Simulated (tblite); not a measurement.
# Run report: C7H16SSi, geometry relaxation (part 1 of 3)

System: C7H16SSi.
Method: GFN2-xTB geometry optimisation, gas phase (tblite 0.8.0).

It belongs to a series of runs on one base structure; here: H on Si replaced by C2H5.

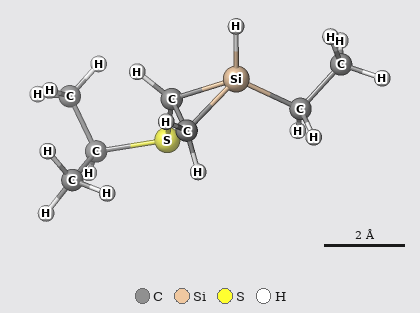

Figure 1. The input geometry (ball-and-stick view, seen at a tilt). Bond lengths as drawn: C–C 1.51 to 1.53 Å, C–H 1.08 to 1.12 Å, C–S 1.80 to 1.83 Å, C–Si 1.83 to 1.88 Å and H–Si 1.47 Å.

Results in brief

```tsv
quantity	value
outcome	converged
total energy	−763.4914 eV
hardware	1 CPU thread, shared host
wall time	3.6 s
peak memory	0.18 GiB
```

Input file
```
{"job": {"kind": "relax", "xc": "GFN2-xTB", "basis": "xTB"}, "charge": 0, "multiplicity": 1}
C     -4.183300    -0.563500     0.202000
C     -2.995400     0.238500    -0.273100
Si    -1.671900     0.073800     1.029500
C     -0.319000     1.361200     0.853700
C      0.104900    -0.073000     0.608800
S      0.650600    -0.363600    -1.085300
C      2.479800    -0.390900    -1.035900
C      2.986000     0.956000    -0.524600
C      2.867100    -1.405400     0.044900
H     -4.194900    -0.488200     1.320800
H     -4.117500    -1.641000    -0.043800
H     -5.153800    -0.149600    -0.137400
H     -2.675900    -0.015700    -1.273600
H     -3.317500     1.302400    -0.281100
H     -2.019500    -0.417700     2.374000
H     -0.028300     1.862900     1.806600
H     -0.377200     1.981800    -0.042800
H      0.789600    -0.477900     1.388800
H      2.912300    -0.654600    -2.001700
H      3.353900     0.825000     0.519700
H      3.827700     1.340400    -1.126900
H      2.102500     1.627900    -0.544200
H      2.041300    -2.074400     0.309200
H      3.164800    -0.843000     0.952400
H      3.762800    -1.987300    -0.252300
```

The first line tells a small driver script what to run in tblite; the rest is the geometry in Å.

Command:
```bash
OMP_NUM_THREADS=1 python <driver script> task.json out
```

What the program printed
```
step      E/eV     max force
  0    -762.43618    2.371
  1    -762.68351    0.858
  2    -762.79426    0.661
  3    -762.87776    0.597
  4    -762.95875    0.540
  5    -763.03156    0.613
  6    -763.08475    0.507
  7    -763.11901    0.387
  8    -763.14018    0.477
  9    -763.15793    0.445
 10    -763.17472    0.293
 11    -763.18838    0.232
 12    -763.19806    0.194
 13    -763.20531    0.206
 14    -763.21220    0.210
 15    -763.21929    0.229
 16    -763.22563    0.219
 17    -763.23057    0.152
 18    -763.23494    0.142
 19    -763.23997    0.194
 20    -763.24631    0.258
 21    -763.25380    0.237
 22    -763.26168    0.188
 23    -763.26971    0.252
 24    -763.27793    0.247
 25    -763.28530    0.175
 26    -763.29145    0.166
 27    -763.29809    0.163
 28    -763.30751    0.297
 29    -763.32076    0.397
 30    -763.33608    0.362
 31    -763.35024    0.223
 32    -763.35761    0.250
 33    -763.36406    0.346
 34    -763.37282    0.209
 35    -763.38208    0.177
 36    -763.39233    0.156
 37    -763.39852    0.173
 38    -763.40326    0.149
 39    -763.41001    0.162
 40    -763.41624    0.157
 41    -763.42169    0.172
 42    -763.42562    0.118
 43    -763.42921    0.107
 44    -763.43293    0.171
 45    -763.43681    0.156
 46    -763.44017    0.118
 47    -763.44317    0.099
 48    -763.44552    0.128
 49    -763.44941    0.174
 50    -763.45258    0.139
 51    -763.45504    0.096
 52    -763.45675    0.084
 53    -763.45856    0.110
 54    -763.46041    0.134
 55    -763.46202    0.105
 56    -763.46319    0.069
 57    -763.46416    0.066
 58    -763.46513    0.086
 59    -763.46640    0.086
 60    -763.46770    0.087
 61    -763.46916    0.080
 62    -763.47060    0.092
 63    -763.47209    0.094
 64    -763.47351    0.086
 65    -763.47462    0.065
 66    -763.47526    0.040
 67    -763.47565    0.044
 68    -763.47603    0.048
 69    -763.47649    0.055
 70    -763.47691    0.045
 71    -763.47717    0.026
 72    -763.47733    0.028
 73    -763.47752    0.040
 74    -763.47781    0.045
 75    -763.47812    0.034
 76    -763.47833    0.029
 77    -763.47850    0.025
 78    -763.47867    0.031
 79    -763.47888    0.031
 80    -763.47905    0.024
 81    -763.47916    0.018
 82    -763.47924    0.019
 83    -763.47935    0.021
 84    -763.47946    0.024
 85    -763.47955    0.020
 86    -763.47961    0.012
 87    -763.47967    0.015
 88    -763.47974    0.019
 89    -763.47981    0.018
 90    -763.47988    0.019
 91    -763.47995    0.019
 92    -763.48004    0.023
 93    -763.48014    0.022
 94    -763.48024    0.018
 95    -763.48033    0.020
 96    -763.48043    0.026
 97    -763.48058    0.030
 98    -763.48080    0.038
 99    -763.48106    0.034
100    -763.48130    0.034
101    -763.48151    0.039
102    -763.48173    0.033
103    -763.48195    0.033
104    -763.48212    0.023
105    -763.48223    0.021
106    -763.48233    0.025
107    -763.48244    0.024
108    -763.48255    0.020
109    -763.48263    0.014
110    -763.48268    0.013
111    -763.48271    0.013
112    -763.48276    0.017
113    -763.48281    0.017
114    -763.48287    0.015
115    -763.48292    0.018
116    -763.48296    0.019
117    -763.48301    0.016
118    -763.48307    0.017
119    -763.48313    0.012
120    -763.48318    0.016
121    -763.48322    0.018
122    -763.48330    0.025
123    -763.48342    0.031
124    -763.48358    0.025
125    -763.48376    0.026
126    -763.48395    0.027
127    -763.48414    0.035
128    -763.48433    0.037
129    -763.48448    0.023
130    -763.48459    0.025
131    -763.48469    0.022
132    -763.48479    0.028
133    -763.48489    0.027
134    -763.48498    0.014
135    -763.48503    0.015
136    -763.48508    0.016
137    -763.48513    0.022
138    -763.48519    0.019
139    -763.48526    0.015
140    -763.48530    0.015
141    -763.48534    0.016
142    -763.48539    0.013
143    -763.48545    0.017
144    -763.48552    0.020
145    -763.48560    0.022
146    -763.48569    0.029
147    -763.48580    0.028
148    -763.48595    0.035
149    -763.48612    0.032
150    -763.48628    0.022
151    -763.48641    0.027
152    -763.48653    0.034
153    -763.48670    0.038
154    -763.48688    0.031
155    -763.48717    0.031
156    -763.48732    0.041
157    -763.48783    0.060
158    -763.48828    0.055
159    -763.48850    0.086
160    -763.48900    0.041
161    -763.48924    0.037
162    -763.48979    0.041
163    -763.49005    0.032
164    -763.49033    0.035
165    -763.49042    0.025
166    -763.49051    0.023
167    -763.49060    0.023
168    -763.49068    0.025
169    -763.49073    0.017
170    -763.49077    0.014
171    -763.49082    0.016
172    -763.49090    0.024
173    -763.49098    0.022
174    -763.49105    0.016
175    -763.49110    0.015
176    -763.49114    0.016
177    -763.49119    0.019
178    -763.49123    0.018
179    -763.49127    0.013
180    -763.49130    0.013
181    -763.49134    0.011
182    -763.49136    0.010
```

Trajectory as extended XYZ (Å, eV, eV/Å), 19 of the 183 frames kept, from step=0 to step=182
```
25
Properties=species:S:1:pos:R:3:forces:R:3 step=0 energy=-762.43618
C    -4.1833   -0.5635    0.2020   -0.9050  -0.4300   0.9980
C    -2.9954    0.2385   -0.2731   -0.6270   0.7210   0.0230
Si   -1.6719    0.0738    1.0295   -0.7960  -0.0610   0.5220
C    -0.3190    1.3612    0.8537   -0.4610   0.9020   1.0930
C     0.1049   -0.0730    0.6088    2.3330  -0.2450   0.3450
S     0.6506   -0.3636   -1.0853   -0.3550  -0.4560  -0.7790
C     2.4798   -0.3909   -1.0359    0.4890  -0.1230   1.6100
C     2.9860    0.9560   -0.5246   -0.0410   0.6550  -0.0880
C     2.8671   -1.4054    0.0449    0.8470  -0.5950   0.2730
H    -4.1949   -0.4882    1.3208   -0.3440  -0.2180  -0.8830
H    -4.1175   -1.6410   -0.0438   -0.0530   0.7000   0.0080
H    -5.1538   -0.1496   -0.1374    0.5770  -0.4090  -0.0720
H    -2.6759   -0.0157   -1.2736    0.0180  -0.1020  -0.1690
H    -3.3175    1.3024   -0.2811    0.2490  -0.4690  -0.1810
H    -2.0195   -0.4177    2.3740    0.0850   0.1190  -0.2720
H    -0.0283    1.8629    1.8066    0.2740  -0.2960  -1.1840
H    -0.3772    1.9818   -0.0428    0.2400  -0.0140   0.5470
H     0.7896   -0.4779    1.3888   -0.4880   0.1720  -0.8360
H     2.9123   -0.6546   -2.0017   -0.5870   0.0180  -0.0180
H     3.3539    0.8250    0.5197   -0.3600   0.7030  -0.8470
H     3.8277    1.3404   -1.1269   -0.5880   0.0140   0.2260
H     2.1025    1.6279   -0.5442    1.0390   0.1050   0.0910
H     2.0413   -2.0744    0.3092    0.3690  -0.0490  -0.2320
H     3.1648   -0.8430    0.9524   -0.3030  -0.7690  -0.2810
H     3.7628   -1.9873   -0.2523   -0.6120   0.1260   0.1050
25
Properties=species:S:1:pos:R:3:forces:R:3 step=10 energy=-763.17472
C    -4.2600   -0.5750    0.2214    0.0430   0.0360  -0.0770
C    -3.0564    0.2478   -0.2349    0.0050  -0.0570   0.0350
Si   -1.6629    0.0958    1.0368   -0.0770   0.2790   0.0460
C    -0.2996    1.3993    0.8972   -0.1580  -0.0540   0.0190
C     0.1511   -0.0366    0.5815    0.0480   0.2160  -0.0630
S     0.6525   -0.4196   -1.0914    0.1500   0.0350  -0.0960
C     2.4896   -0.3795   -0.9019   -0.0930  -0.0800  -0.0190
C     2.9835    1.0269   -0.5222   -0.0410  -0.2400  -0.0940
C     2.9178   -1.4764    0.0842   -0.0170   0.0510  -0.0510
H    -4.3618   -0.5336    1.3016   -0.1110   0.0210   0.0520
H    -4.1258   -1.6148   -0.0618   -0.0480  -0.0420   0.0150
H    -5.1846   -0.2086   -0.2143   -0.0380  -0.0280  -0.1170
H    -2.7385   -0.0679   -1.2309   -0.0050   0.0010   0.0960
H    -3.3253    1.3028   -0.3189   -0.0980  -0.0490   0.0240
H    -2.0067   -0.4075    2.3564   -0.0020  -0.0090   0.0670
H     0.1531    1.8832    1.7541    0.0560  -0.0980  -0.0940
H    -0.3599    2.0617    0.0379    0.1140  -0.0920   0.1250
H     0.8393   -0.4821    1.2787    0.0180  -0.0360   0.1330
H     2.7910   -0.6506   -1.9222    0.1010   0.1140   0.2080
H     3.3560    1.0312    0.5021   -0.0300   0.0660  -0.0890
H     3.7837    1.3434   -1.1884    0.0270  -0.0300   0.0660
H     2.1831    1.7633   -0.5927    0.0430  -0.1200  -0.0340
H     2.1125   -2.1941    0.2415    0.0260   0.0260  -0.0750
H     3.1812   -1.0487    1.0489   -0.0170  -0.0060   0.0350
H     3.7762   -2.0362   -0.2749    0.1060   0.0950  -0.1110
25
Properties=species:S:1:pos:R:3:forces:R:3 step=20 energy=-763.24631
C    -4.3082   -0.5931    0.2100    0.0220   0.0130  -0.0240
C    -3.0990    0.2463   -0.1897    0.1360   0.0380   0.0150
Si   -1.6865    0.1658    1.0759    0.0170   0.1260   0.0470
C    -0.2787    1.4236    0.9201    0.0040  -0.0180  -0.0160
C     0.1271   -0.0144    0.5764    0.0190  -0.0370   0.0430
S     0.6663   -0.4055   -1.0943    0.1010   0.0040   0.0770
C     2.5075   -0.3842   -0.8886   -0.2430  -0.0580  -0.0650
C     2.9985    1.0181   -0.5295   -0.0440  -0.1070  -0.0640
C     2.9469   -1.4879    0.0694    0.0300   0.0030  -0.0240
H    -4.5059   -0.5162    1.2757   -0.0470   0.0370   0.0240
H    -4.1534   -1.6400   -0.0292    0.0580  -0.0740   0.0310
H    -5.1911   -0.2540   -0.3232   -0.0930  -0.0250  -0.0550
H    -2.7240   -0.0779   -1.1609   -0.0590   0.0020  -0.0340
H    -3.4159    1.2836   -0.3132    0.0290   0.0050   0.0490
H    -1.9982   -0.3757    2.3969    0.0170   0.0740  -0.0490
H     0.2407    1.8685    1.7613   -0.0910  -0.0550  -0.0160
H    -0.2922    2.0976    0.0720   -0.0560  -0.0080   0.0260
H     0.7937   -0.4737    1.2919    0.0150  -0.0760  -0.0090
H     2.8344   -0.6468   -1.8976   -0.0630   0.0420  -0.0220
H     3.3330    1.0732    0.5055   -0.0440  -0.0030  -0.0600
H     3.8202    1.2965   -1.1847    0.0620   0.0700   0.0970
H     2.1925    1.7358   -0.6687    0.0990   0.0460  -0.0020
H     2.1766   -2.2515    0.1634    0.0190  -0.0140  -0.0740
H     3.1598   -1.1010    1.0620   -0.0090   0.0500   0.0460
H     3.8448   -1.9630   -0.3131    0.1200  -0.0340   0.0600
25
Properties=species:S:1:pos:R:3:forces:R:3 step=30 energy=-763.33608
C    -4.3519   -0.6119    0.1919    0.0650  -0.0290  -0.0510
C    -3.1571    0.2707   -0.1416    0.2390   0.1240   0.0340
Si   -1.7276    0.2491    1.1110    0.1210  -0.0640   0.1460
C    -0.2537    1.4299    0.9709   -0.0150  -0.0850  -0.0390
C     0.0918   -0.0261    0.6367    0.0550  -0.1640  -0.0210
S     0.6356   -0.4464   -1.0286    0.2560   0.0890   0.0950
C     2.5056   -0.3981   -0.9292   -0.3540  -0.0180  -0.0720
C     3.0245    0.9870   -0.5665   -0.0850  -0.0800   0.0310
C     3.0265   -1.4879   -0.0011   -0.0550   0.0830  -0.0460
H    -4.7450   -0.4048    1.1830    0.0020   0.0180   0.0230
H    -4.0830   -1.6605    0.1321    0.0780  -0.1130   0.1260
H    -5.1385   -0.4457   -0.5391   -0.1230   0.0590   0.0080
H    -2.7681   -0.0344   -1.1122    0.0350   0.0670  -0.0920
H    -3.4936    1.3033   -0.2397   -0.0730   0.0290  -0.0620
H    -1.9943   -0.1781    2.4845   -0.0670   0.0010  -0.0910
H     0.2547    1.8388    1.8390   -0.1030   0.0050  -0.1360
H    -0.2182    2.0997    0.1196    0.0370  -0.0050   0.0950
H     0.7241   -0.5505    1.3428   -0.0440   0.0880   0.0540
H     2.7408   -0.6293   -1.9680    0.0670  -0.0700  -0.0670
H     3.1683    1.0350    0.5103   -0.0100   0.1950   0.0250
H     3.9780    1.1917   -1.0574   -0.1150  -0.0670   0.0750
H     2.3076    1.7528   -0.8596    0.1130  -0.0160  -0.0300
H     2.3898   -2.3698   -0.0589    0.1120  -0.0150  -0.0480
H     3.0220   -1.1240    1.0244   -0.0090  -0.0890   0.0630
H     4.0507   -1.7661   -0.2563   -0.1250   0.0590  -0.0200
25
Properties=species:S:1:pos:R:3:forces:R:3 step=40 energy=-763.41624
C    -4.3152   -0.6153    0.1859    0.0440   0.0400  -0.0040
C    -3.1465    0.3093   -0.1477    0.0560   0.0450   0.0230
Si   -1.7383    0.2441    1.1263    0.0560   0.0220  -0.0070
C    -0.2555    1.3943    0.9886    0.0790   0.0220   0.0140
C     0.0948   -0.0700    0.6994   -0.1350   0.0000  -0.0090
S     0.6016   -0.4738   -0.9813   -0.0580  -0.0250   0.1430
C     2.4382   -0.4005   -0.9380    0.1570  -0.0010   0.0000
C     2.9986    0.9712   -0.5748   -0.0460  -0.0770   0.0010
C     3.0355   -1.4828   -0.0496   -0.0170   0.0760   0.0110
H    -4.8038   -0.3122    1.1103    0.0760   0.0040   0.0100
H    -3.9771   -1.6409    0.3011   -0.0120  -0.0450  -0.0220
H    -5.0602   -0.5827   -0.6075    0.0140  -0.0250  -0.0060
H    -2.7564    0.0672   -1.1381    0.0160  -0.0570   0.0430
H    -3.5237    1.3314   -0.2102    0.0010   0.0310   0.0010
H    -2.0744   -0.0847    2.5076   -0.0390  -0.0730  -0.0350
H     0.2146    1.8151    1.8650    0.0300   0.0510   0.0580
H    -0.1683    2.0573    0.1398    0.0030  -0.0020  -0.0360
H     0.7204   -0.5735    1.4291   -0.0590   0.0500  -0.1100
H     2.6745   -0.6278   -1.9812   -0.0230   0.0340  -0.0450
H     2.9964    1.1181    0.5051   -0.0670  -0.0110  -0.0470
H     4.0288    1.0331   -0.9279   -0.0590   0.0550   0.0580
H     2.4237    1.7738   -1.0303   -0.0040  -0.0460  -0.0670
H     2.5825   -2.4541   -0.2380   -0.0120   0.0520  -0.0380
H     2.8941   -1.2242    0.9987    0.0030  -0.0770   0.0130
H     4.1049   -1.5481   -0.2445   -0.0020  -0.0420   0.0490
25
Properties=species:S:1:pos:R:3:forces:R:3 step=51 energy=-763.45504
C    -4.2591   -0.6070    0.1928    0.0200  -0.0090  -0.0120
C    -3.1108    0.3369   -0.1503    0.0110   0.0210  -0.0120
Si   -1.7368    0.2891    1.1557   -0.0090   0.0250  -0.0150
C    -0.2302    1.4146    1.0078    0.0130  -0.0170   0.0080
C     0.0774   -0.0656    0.7247    0.0380   0.0610   0.0130
S     0.5805   -0.5125   -0.9433   -0.0110   0.0000   0.0500
C     2.4240   -0.4103   -0.9349    0.0600  -0.0030  -0.0360
C     2.9438    0.9731   -0.5853   -0.0170   0.0130   0.0230
C     3.0391   -1.4975   -0.0695   -0.0060  -0.0100   0.0250
H    -4.7527   -0.2896    1.1087   -0.0010  -0.0150   0.0100
H    -3.8994   -1.6227    0.3353   -0.0010  -0.0180  -0.0170
H    -4.9972   -0.6162   -0.6066   -0.0210   0.0060   0.0020
H    -2.7039    0.0771   -1.1279    0.0410  -0.0340   0.0150
H    -3.5107    1.3476   -0.2409    0.0180   0.0370   0.0050
H    -2.1501   -0.1531    2.4860    0.0710   0.0540  -0.0350
H     0.2564    1.8483    1.8721    0.0010  -0.0560   0.0110
H    -0.1407    2.0662    0.1473   -0.0400  -0.0460   0.0140
H     0.6883   -0.5743    1.4593    0.0160   0.0110  -0.0200
H     2.6382   -0.6177   -1.9864    0.0270  -0.0360  -0.0490
H     2.8011    1.1847    0.4723   -0.0470   0.0110   0.0070
H     4.0112    1.0283   -0.8063   -0.0750   0.0020   0.0280
H     2.4299    1.7336   -1.1692    0.0030   0.0010   0.0110
H     2.6397   -2.4683   -0.3513    0.0140  -0.0420   0.0110
H     2.8291   -1.3276    0.9838   -0.0730   0.0300   0.0400
H     4.1223   -1.5129   -0.1864   -0.0310   0.0150  -0.0770
25
Properties=species:S:1:pos:R:3:forces:R:3 step=61 energy=-763.46916
C    -4.2297   -0.6006    0.1872   -0.0130  -0.0240   0.0220
C    -3.0823    0.3431   -0.1597    0.0080  -0.0260  -0.0200
Si   -1.7180    0.2961    1.1550   -0.0260   0.0210   0.0220
C    -0.2094    1.4160    1.0167   -0.0620   0.0250  -0.0210
C     0.0933   -0.0610    0.7250    0.0390   0.0390   0.0160
S     0.5681   -0.5293   -0.9450    0.0070   0.0150   0.0280
C     2.4118   -0.4210   -0.9477   -0.0240   0.0020  -0.0030
C     2.8917    0.9716   -0.5803   -0.0020   0.0490   0.0250
C     3.0187   -1.5034   -0.0724    0.0130  -0.0380   0.0390
H    -4.6959   -0.3063    1.1253   -0.0170  -0.0010  -0.0050
H    -3.8677   -1.6201    0.2975   -0.0060  -0.0050  -0.0140
H    -4.9937   -0.5955   -0.5893    0.0380   0.0400   0.0100
H    -2.6619    0.0568   -1.1234    0.0290   0.0030  -0.0390
H    -3.4724    1.3562   -0.2748    0.0070  -0.0210   0.0260
H    -2.1071   -0.1437    2.4875    0.0010   0.0170   0.0430
H     0.2767    1.8467    1.8837    0.0020  -0.0580  -0.0550
H    -0.1480    2.0695    0.1577    0.0540   0.0190  -0.0110
H     0.7051   -0.5600    1.4645    0.0250  -0.0560  -0.0420
H     2.6453   -0.6285   -1.9947   -0.0200   0.0000  -0.0490
H     2.6790    1.1851    0.4658   -0.0160   0.0070  -0.0160
H     3.9680    1.0535   -0.7361   -0.0470  -0.0360   0.0120
H     2.3979    1.7211   -1.1971    0.0060  -0.0310   0.0240
H     2.6307   -2.4827   -0.3468    0.0020   0.0310  -0.0240
H     2.7868   -1.3264    0.9759    0.0170   0.0170   0.0240
H     4.1020   -1.5130   -0.1866   -0.0180   0.0110   0.0060
25
Properties=species:S:1:pos:R:3:forces:R:3 step=71 energy=-763.47717
C    -4.2130   -0.6054    0.1789   -0.0100  -0.0030   0.0100
C    -3.0570    0.3311   -0.1577   -0.0080   0.0020   0.0000
Si   -1.7053    0.3051    1.1686   -0.0020   0.0060   0.0030
C    -0.1943    1.4184    1.0075   -0.0050  -0.0010   0.0020
C     0.0987   -0.0611    0.7206    0.0100  -0.0130   0.0100
S     0.5465   -0.5396   -0.9513    0.0090  -0.0120   0.0070
C     2.3876   -0.4251   -0.9490   -0.0130   0.0020  -0.0060
C     2.8494    0.9702   -0.5699   -0.0020   0.0110  -0.0050
C     3.0074   -1.5006   -0.0725   -0.0100  -0.0110   0.0030
H    -4.6765   -0.3198    1.1207   -0.0040   0.0030   0.0110
H    -3.8669   -1.6318    0.2714    0.0000  -0.0040  -0.0210
H    -4.9761   -0.5688   -0.5968    0.0140  -0.0100  -0.0050
H    -2.6266    0.0452   -1.1184    0.0130   0.0040   0.0040
H    -3.4480    1.3431   -0.2747    0.0050   0.0070  -0.0020
H    -2.0741   -0.0938    2.5203   -0.0200   0.0100   0.0110
H     0.2960    1.8271    1.8812    0.0150   0.0070  -0.0180
H    -0.1093    2.0795    0.1562    0.0020  -0.0130  -0.0070
H     0.7271   -0.5660    1.4412   -0.0010  -0.0210   0.0160
H     2.6238   -0.6282   -1.9971    0.0120   0.0160  -0.0140
H     2.5878    1.1931    0.4628    0.0070  -0.0080  -0.0140
H     3.9308    1.0439   -0.6772   -0.0050   0.0110   0.0040
H     2.3833    1.7121   -1.2145    0.0080   0.0090   0.0030
H     2.6359   -2.4829   -0.3551   -0.0140  -0.0060   0.0020
H     2.7712   -1.3278    0.9759    0.0100  -0.0040   0.0040
H     4.0908   -1.4938   -0.1834   -0.0120   0.0150   0.0000
```

Hardware: one thread of Arm Neoverse N1. The machine was shared with other jobs.
